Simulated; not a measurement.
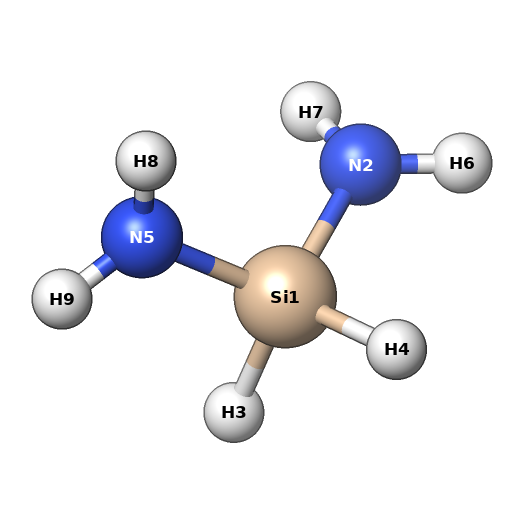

Atoms carry their numbers in the input. Computed geometry: PBE0-D4/def2-TZVP optimisation.

Give these bond angles: N2–Si1–N5, N2–Si1–H3, Si1–N2–H7, Si1–N2–H6.

| angle | degrees |
| --- | --- |
| N2–Si1–N5 | 108.5 |
| N2–Si1–H3 | 117.2 |
| Si1–N2–H7 | 121.6 |
| Si1–N2–H6 | 120.5 |

Run time: the PBE0-D4/def2-TZVP relaxation behind this (9 atoms in its input) took 7 s on 4 threads (processor not recorded). The program was a development build.
